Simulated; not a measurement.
**TePtSe monolayer, Janus: phonons and vibrational spectra**

How does TePtSe monolayer, Janus vibrate, and is this structure a minimum?

Calculated with an electronic-structure code; DFT PBEsol, scalar-relativistic, plane waves, PAW.

## 1. The starting structure

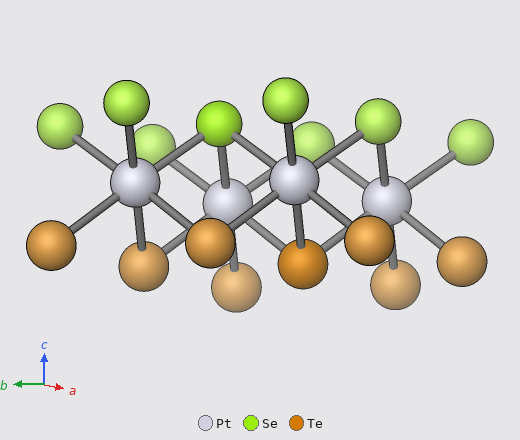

The starting structure, seen from a free direction (platinum light grey, selenium green, tellurium orange). Some periodic images of atoms are drawn too.

The cell holds 3 atoms: 1 Pt, 1 Se and 1 Te. Its edges and angles: a = 3.650 Å, b = 3.650 Å, c = 20.000 Å, α = 90.0°, β = 90.0°, γ = 120.0°. Vacuum lies along c.

## 2. Rough relaxation

The start is far from rest, so a relaxation with loose tolerances brings it close first.

The program solves this slab on a cell height of its own, 30.0 Å, in place of the one typed.

input.yaml

```yaml
crystal:
  lattice:
    - [3.65, 0.0, 0.0]
    - [-1.825, 3.16099, 0.0]
    - [0.0, 0.0, 20.0]
  atoms:
    - { symbol: Pt, position: [0.0, 0.0, 0.5] }
    - { symbol: Se, position: [0.333333, 0.666667, 0.575] }
    - { symbol: Te, position: [0.666667, 0.333333, 0.42] }
  periodic: [true, true, false]
kpoints:
  mp_grid: { grid: [6, 6, 1] }
hamiltonian:
  xc: pbesol
scf:
  occupations: { method: gaussian, width: 0.1 }
output:
  forces: true
  stress: true
  eigenvalues: true
relax:
  adjacent_minimum: "off"
  f_tol: 0.05
  max_steps: 80
  cell: { stress_2d_tol: 0.02 }
```

Run with:

```sh
$ dft run input.yaml --threads 8 --pin off --max-ram 14336MiB --backend cpu --events-out ev --progress --plain --runs-dir out
```

Numbers of over 12 decimals in the logs are rounded to 6 here.

What it wrote:

```text
[...]
F+E_penalty+E_count = -24710.47716073 eV   max|allowed force component| = 9.726e-3 eV/Å   (the final SCF, on the basis selected at the relaxed cell)
  cell:  # Å, volume = 383.9238 Å³
    - [3.844117, 0, 0]
    - [-1.922058, 3.329103, 0]
    - [0, 0, 30.0]
  atoms:
    - { symbol: Pt, position: [0, 0, 0.333607] }
    - { symbol: Se, position: [0.333333, 0.666667, 0.375935] }
    - { symbol: Te, position: [0.666667, 0.333333, 0.287124] }
[key lines of the parts left out:]
SCF converged after 10 iterations
Free energy (F): -24710.477161 eV
Fermi energy:    -4.746822 eV
P = ½ c Tr σ = 0.0051 N/m
```

Elapsed: 8.8 s, on 8 threads of Arm Neoverse V2, shared host; peak memory 0.86 GiB.

Step by step:

```
step  energy less that of the first step (eV)  largest force component (eV/Å)  volume (Å³)
   1                                   0.0000                          1.2745       346.13
   2                                  -0.1681                          0.6955       356.31
   3                                  -0.2877                          0.1088       374.82
   4                                  -0.2976                          0.0486       383.32
   5                                  -0.2977                          0.0099       383.92
  6*                                  -0.2993                          0.0097       383.92
```

Relaxation steps marked * repeat the geometry before them on a plane-wave basis chosen anew for their cell, so energy and pressure can jump there.

Forces are held to the 6 operations that the run works with; a distortion that breaks them can't arise in this run.

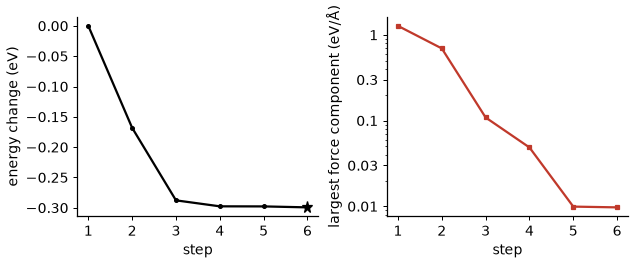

Energy and largest force along the relaxation. Stars mark steps on a basis chosen anew.

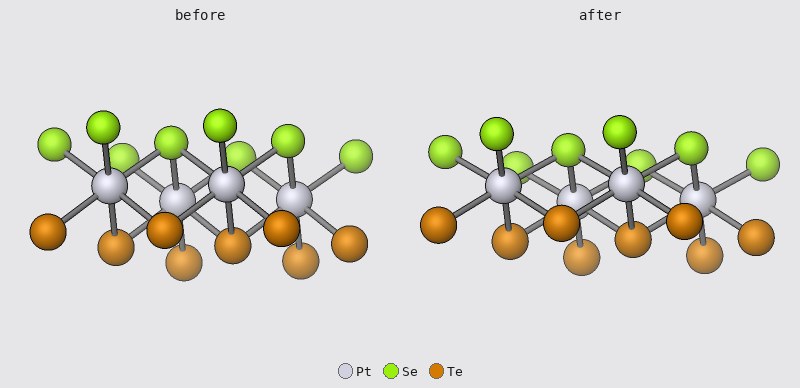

Before and after, at one scale.

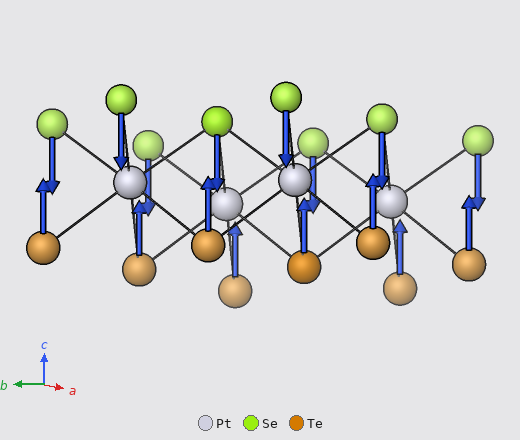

Displacements in the relaxation, exaggerated, measured against the changing cell; the longest in the cell stands for 0.22 Å. Some periodic images of atoms are drawn too.

| cell as run | before | after | change |
| --- | --- | --- | --- |
| a (Å) | 3.650 | 3.844 | +5.3 % |
| b (Å) | 3.650 | 3.844 | +5.3 % |

The atoms that moved most (Å, along periodic axes as changes of fractional coordinates times the final cell, across vacuum about the mean position):

```
atom     dx     dy      dz  length
 Se2  0.000  0.000  -0.222   0.222
 Te3  0.000  0.000   0.214   0.214
 Pt1  0.000  0.000   0.008   0.008
```

The relaxed structure:

```xyz
3
Lattice="3.8441 0.0000 0.0000 -1.9221 3.3291 0.0000 0.0000 0.0000 30.0000" Properties=species:S:1:pos:R:3
Pt    0.0000    0.0000   10.0082
Se    0.0000    2.2194   11.2781
Te    1.9221    1.1097    8.6137
```

A gap read on the k-mesh alone can miss the band edges.

This step gave:

| Property | Result |
| --- | --- |
| gap on the k-mesh | 1.037 eV |
| direct gap on mesh | 1.481 eV |
| area per atom | 4.266 Å² |

The relaxation ends with a largest force component of 0.0097 eV/Å.

## 3. Bringing the structure to rest

The cell and atoms are relaxed, since residual forces and stress would shift the frequencies.

input.yaml

```yaml
crystal:
  lattice:
    - [3.8441166338, 0.0, 0.0]
    - [-1.9220583169, 3.32910266, 0.0]
    - [0.0, 0.0, 30.0]
  atoms:
    - { symbol: Pt, position: [0.0, 0.0, 0.3336071912] }
    - { symbol: Se, position: [0.3333333333, 0.6666666667, 0.3759354204] }
    - { symbol: Te, position: [0.6666666667, 0.3333333333, 0.287124055] }
  periodic: [true, true, false]
kpoints:
  mp_grid: { grid: [9, 9, 1] }
hamiltonian:
  xc: pbesol
scf:
  occupations: { method: gaussian, width: 0.02 }
output:
  forces: true
  stress: true
  eigenvalues: true
  write_density: true
  write_potential: true
  elf: true
  volumetric_format: npy
relax:
  adjacent_minimum: "off"
  f_tol: 0.005
  max_steps: 80
  cell: { stress_2d_tol: 0.02 }
```

What it wrote:

```text
[...]
Crystal: 3 atoms, lattice volume = 383.924 Å³
Basis set: ecut = 420 eV, 7493 PW (Γ), exchange–correlation on 54×54×432 points (8 copies of the dense FFT grid, shifted against one another)
Bands: 30, of which v1, the nominal top of the filled ones, is band 25 counted from 1 (24 counted from 0)
Symmetry: 6 space group operations
[...]
k-points: 12 of 81 (time reversal used)
[...]
SCF iter   1: F=—  HF=-24710.486508 eV  |F-HF|=—  |Δ(HF+E_count)|=         —  Δρ=2.00e-3  dr2=2.59e-2  ethr=1.77e-3  ⟨swp⟩=16.2  Hψ=2702  notcnv=0
[...]
SCF iter   9: F=-24710.480783 eV  HF=-24710.480782 eV  |F-HF|=1.38e-8  |Δ(HF+E_count)|=   4.44e-8  Δρ=8.69e-7  dr2=4.07e-9  ethr=1.25e-10  ⟨swp⟩=11.3  Hψ=2830  notcnv=0
SCF 1 converged in 9 iterations: F = -24710.480783 eV  dr2 = 4.07e-9
[...]
relax step   1: F+E_penalty+E_count = -24710.48078251 eV  Δ(F+E_penalty+E_count) = +0.000e0 eV  max|allowed force component| = 1.728e-2 eV/Å  Δτ_max = 0.0000 Å  P = -0.034 N/m  Ω = 383.924 Å³  fix = [c, alpha, beta]  reactions: c -0.000 N/m  (9 SCF iters, dr2 threshold 1.00e-7 eV, accepted)
Crystal: 3 atoms, lattice volume = 383.149 Å³
[...]
SCF iter   7: F=-24710.480781 eV  HF=-24710.480781 eV  |F-HF|=8.91e-10  |Δ(HF+E_count)|=   2.71e-8  Δρ=7.10e-7  dr2=4.09e-9  ethr=3.73e-11  ⟨swp⟩=17.3  Hψ=3285  notcnv=0
SCF 2 converged in 7 iterations: F = -24710.480781 eV  dr2 = 4.09e-9
relax step   2: F+E_penalty+E_count = -24710.48078113 eV  Δ(F+E_penalty+E_count) = +1.375e-6 eV  max|allowed force component| = 3.905e-2 eV/Å  Δτ_max = 0.0070 Å  P = -0.095 N/m  Ω = 383.149 Å³  energy of the carried Pulay correction = +3.178e-5 eV  fix = [c, alpha, beta]  (7 SCF iters, dr2 threshold 1.87e-8 eV, rejected (line search))
Crystal: 3 atoms, lattice volume = 383.358 Å³
[...]
SCF iter  10: F=-24710.480888 eV  HF=-24710.480888 eV  |F-HF|=1.67e-10  |Δ(HF+E_count)|=  3.64e-11  Δρ=9.26e-9  dr2=6.50e-13  ethr=1.00e-12  ⟨swp⟩=10.6  Hψ=2275  notcnv=0
SCF 3 converged in 10 iterations: F = -24710.480888 eV  dr2 = 6.50e-13
relax step   3: F+E_penalty+E_count = -24710.48088802 eV  Δ(F+E_penalty+E_count) = -1.055e-4 eV  max|allowed force component| = 3.406e-3 eV/Å  Δτ_max = 0.0034 Å  P = -0.025 N/m  Ω = 383.358 Å³  energy of the carried Pulay correction = +2.318e-5 eV  fix = [c, alpha, beta]  reactions: c -0.000 N/m  (10 SCF iters, accepted)
[...]
relax step   4: F+E_penalty+E_count = -24710.48089570 eV  Δ(F+E_penalty+E_count) = -7.674e-6 eV  max|allowed force component| = 2.027e-3 eV/Å  Δτ_max = 0.0002 Å  P = -0.009 N/m  Ω = 383.247 Å³  energy of the carried Pulay correction = +2.776e-5 eV  fix = [c, alpha, beta]  reactions: c -0.000 N/m  (6 SCF iters, dr2 threshold 9.89e-10 eV, accepted)
[...]
SCF iter   1: F=—  HF=-24710.480766 eV  |F-HF|=—  |Δ(HF+E_count)|=         —  Δρ=2.22e-6  dr2=1.93e-8  ethr=1.28e-6  ⟨swp⟩=6.8  Hψ=4016  notcnv=0
eigensolver tolerance schedule: the retry pair's looser diagonalisation over-reported the residual by 33337.68 of it (diagonalisation noise at an unbounded share of the residual, at the tolerance the schedule requests for it); recorded, not acted on — ethr = c·dr2/N_el stays at c = 1.0e-1
SCF iter   2: F=—  HF=-24710.480869 eV  |F-HF|=—  |Δ(HF+E_count)|=   1.03e-4  Δρ=3.15e-6  dr2=6.96e-8  ethr=3.85e-11  ⟨swp⟩=6.1  Hψ=1315  notcnv=0
[...]
SCF iter   8: F=-24710.480869 eV  HF=-24710.480869 eV  |F-HF|=9.46e-11  |Δ(HF+E_count)|=  1.46e-11  Δρ=7.14e-9  dr2=1.90e-13  ethr=1.00e-12  ⟨swp⟩=11.8  Hψ=2131  notcnv=0
SCF 5 converged in 8 iterations: F = -24710.480869 eV  dr2 = 1.90e-13
relax step   5: F+E_penalty+E_count = -24710.48086949 eV  Δ(F+E_penalty+E_count) = +2.621e-5 eV  max|allowed force component| = 2.019e-3 eV/Å  Δτ_max = 0.0000 Å  P = -0.008 N/m  Ω = 383.247 Å³  fix = [c, alpha, beta]  reactions: c -0.000 N/m  stress off target by 8.49e-3 N/m on what of the cell is left free  SCF on the basis re-selected at this cell (its energy is not comparable with the rows above)  (8 SCF iters)
basis re-selected at this cell: Δ(F+E_penalty+E_count) = +2.621e-5 eV, ΔP = +0.000 N/m vs the last step (what re-selecting the basis moved, of the pressure what is left beyond the Pulay correction that the steps carried, after the strain that the cell walked since its last selection, with what the two solves' SCF thresholds leave and, on support functions, any second-order correction that the steps lacked; it is no m [...]
WARN: The output density's exchange-correlation potential varies sharply where the density is thin. Do not read a vacuum level from v_tot or v_xc, or from such a field of the output density. On a cell that repeats whose density bears no net charge and no dipole along the vacuum's axis use v_es (v_loc + v_h of the components); under efield.dipole_correction with no amplitude use v_es + v_field, which holds any externa [...]
SCF converged after 8 iterations
Free energy (F): -24710.480869 eV
[...]
Internal energy: -24710.480869 eV  (E = F + TS)
E sigma→0 (E₀):  -24710.480869 eV
Fermi energy:    -4.731191 eV
[...]
--- Forces (eV/Å), atoms counted from 1 ---
  atom   1  Pt     0.00000000     0.00000000     0.00103569
  atom   2  Se     0.00000000     0.00000000    -0.00201851
  atom   3  Te    -0.00000000    -0.00000000     0.00098283
  max |Σ_I F_I| component: 6.53e-9 eV/Å
--- 2D stress c σ (N/m, compression-positive) ---
       -0.008494      -0.000000      -0.000000
       -0.000000      -0.008494      -0.000000
       -0.000000      -0.000000      -0.000000
  P = ½ c Tr σ = -0.0085 N/m
--- Band table (eV; the first three rows and the last of 12) ---
  k-point 0: bands = [... 21 lower, -6.9554, -5.8394, -5.2433, -5.2433, -2.4362, -2.4362, -1.3502 (-1.3503°), -0.3730, ... 1 higher]
  k-point 1: bands = [... 21 lower, -7.2186, -5.7506, -5.4361, -5.3098, -3.3217, -2.6477, -0.9471 (-0.9478°), -0.0473, ... 1 higher]
  k-point 2: bands = [... 21 lower, -7.7123, -6.0684, -5.6657, -5.4488, -4.2166, -2.8799, -0.3553 (-0.3557°), -0.2659, ... 1 higher]
  k-point 11: bands = [... 21 lower, -8.2709, -7.5974, -6.7079, -6.5285, -4.2191, -3.4371, -0.1432, 1.6205, ... 1 higher]
  ° read free of the cell's end (the report's vacuum.weakly_bound_levels)
--- Relaxed structure (4 steps of the walk, 3 accepted, 1 SCFs on fresh bases) ---
[...]
cell:  # Å, volume = 383.2470 Å³
    - [3.840727, 0.0, 0]
    - [-1.920363, 3.326167, 0]
    - [0, 0, 30.0]
  atoms:
    - { symbol: Pt, position: [0, 0, 0.333609] }
    - { symbol: Se, position: [0.333333, 0.666667, 0.376053] }
    - { symbol: Te, position: [0.666667, 0.333333, 0.287005] }
```

It took 13 s on 8 threads; peak memory 1 GiB.

Little changed from the start: no atom moved by 0.005 Å and no cell edge by 0.1 %.

Numbers from this step:

| Quantity | Value |
| --- | --- |
| gap on the k-mesh | 1.024 eV |
| direct gap on mesh | 1.232 eV |
| area per atom | 4.258 Å² |

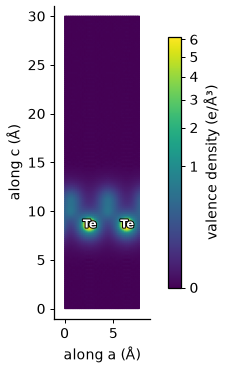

Valence density in the ac plane at fractional y = 0.333, with atoms of Te within 0.2 Å of it. It is the smooth field of the valence electrons, not physical close to the nuclei. The colour scale is stretched toward low values.

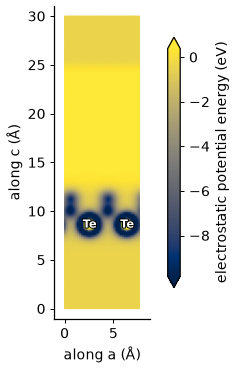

Electrostatic potential energy in the ac plane at fractional y = 0.333, with atoms of Te within 0.2 Å of it. With pseudopotentials it is smooth inside the atoms' cores, unlike the true potential.

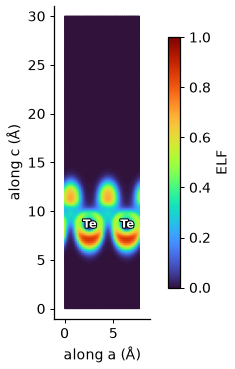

ELF in the ac plane at fractional y = 0.333, with atoms of Te within 0.2 Å of it. It is the smooth field of the valence electrons, not physical close to the nuclei.

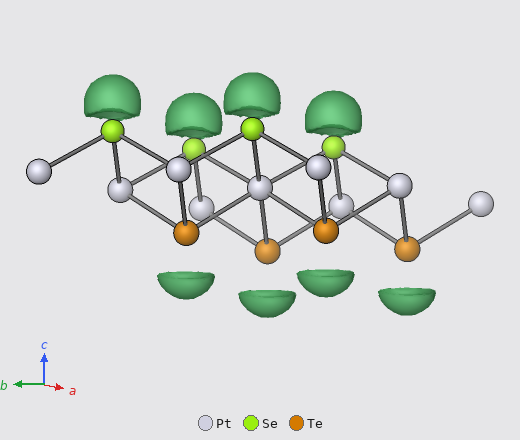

Surface of ELF = 0.81. 2×2×1 cells are drawn.

## 4. Relaxing to small forces for the phonons

Phonons need a cell at rest on their own settings, so the relaxation is repeated with tight tolerances on forces and stress on the k mesh and occupations of the first response run.

input.yaml, the sections that differ from step 3:

```yaml
crystal:
  lattice:
    - [3.840726811, 0.0, 0.0]
    - [-1.9203634055, 3.3261669874, 0.0]
    - [0.0, 0.0, 30.0]
  atoms:
    - { symbol: Pt, position: [0.0, 0.0, 0.3336093965] }
    - { symbol: Se, position: [0.3333333333, 0.6666666667, 0.3760527038] }
    - { symbol: Te, position: [0.6666666667, 0.3333333333, 0.2870045664] }
  periodic: [true, true, false]
scf:
  occupations: { method: fixed }
relax:
  adjacent_minimum: "off"
  f_tol: 0.001
  max_steps: 60
  cell: { stress_2d_tol: 0.002 }
# kpoints, hamiltonian, output: as in step 3
```

What it wrote:

```text
[...]
Crystal: 3 atoms, lattice volume = 383.247 Å³
Basis set: ecut = 420 eV, 7493 PW (Γ), exchange–correlation on 54×54×432 points (8 copies of the dense FFT grid, shifted against one another)
Bands: 30, of which v1, the nominal top of the filled ones, is band 25 counted from 1 (24 counted from 0)
Symmetry: 6 space group operations
[...]
k-points: 12 of 81 (time reversal used)
[...]
° read free of the cell's end (the report's vacuum.weakly_bound_levels)
--- Relaxed structure (3 steps of the walk, 2 accepted, 1 SCFs on fresh bases) ---
[...]
cell:  # Å, volume = 383.2201 Å³
    - [3.840592, 0.0, 0]
    - [-1.920296, 3.326050, 0]
    - [0, 0, 30.0]
  atoms:
    - { symbol: Pt, position: [0, 0, 0.333611] }
    - { symbol: Se, position: [0.333333, 0.666667, 0.376050] }
    - { symbol: Te, position: [0.666667, 0.333333, 0.287006] }
[key lines of the parts left out:]
SCF converged after 11 iterations
Free energy (F): -24710.480870 eV
Fermi energy:    -5.243144 eV
P = ½ c Tr σ = -0.0015 N/m
```

The job ended after 11 s (8 threads; peak memory 1 GiB; 83 s of CPU time).

Little changed from the start: no atom moved by 0.005 Å and no cell edge by 0.1 %.

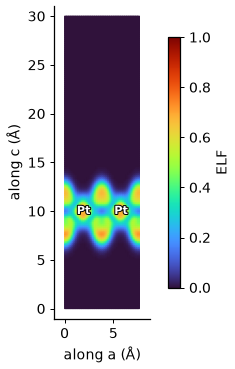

ELF in the ac plane at fractional y = 0.000, with atoms of Pt within 0.2 Å of it. It is the smooth field of the valence electrons, not physical close to the nuclei. The map starts off the cell's origin, so that atoms lie inside it.

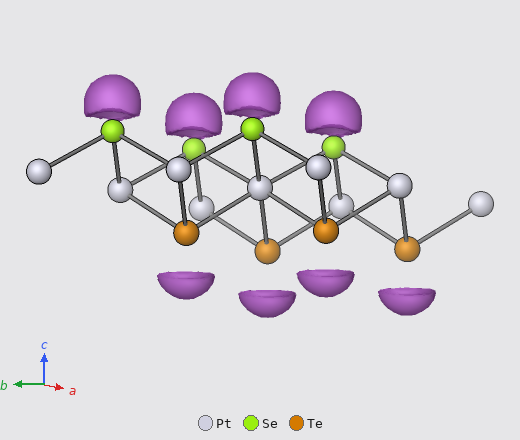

Surface of ELF = 0.81. 2×2×1 cells are drawn.

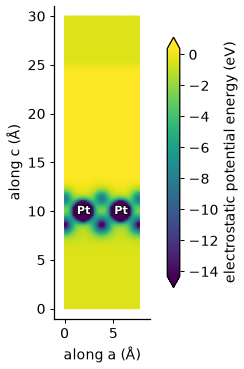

Electrostatic potential energy in the ac plane at fractional y = 0.000, with atoms of Pt within 0.2 Å of it. With pseudopotentials it is smooth inside the atoms' cores, unlike the true potential. The map starts off the cell's origin, so that atoms lie inside it.

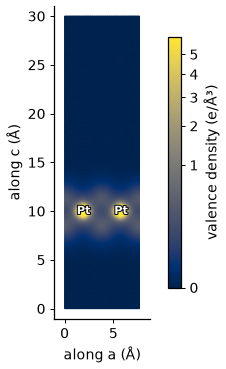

Valence density in the ac plane at fractional y = 0.000, with atoms of Pt within 0.2 Å of it. It is the smooth field of the valence electrons, not physical close to the nuclei. The map starts off the cell's origin, so that atoms lie inside it. The colour scale is stretched toward low values.

The largest force component left is 0.19 meV/Å, within the tolerances set.

(Continued in part 2 of 3.)

[Logs are printed without paths, hosts, clocks, repeated set-up lines and the standing remarks that a program may print on its own settings, such as how far it seeks lower states.]

[Hosts, paths, dates, database ids (printed as entryN), source tags and the programs' standing remarks are cut or masked in the printed files.]
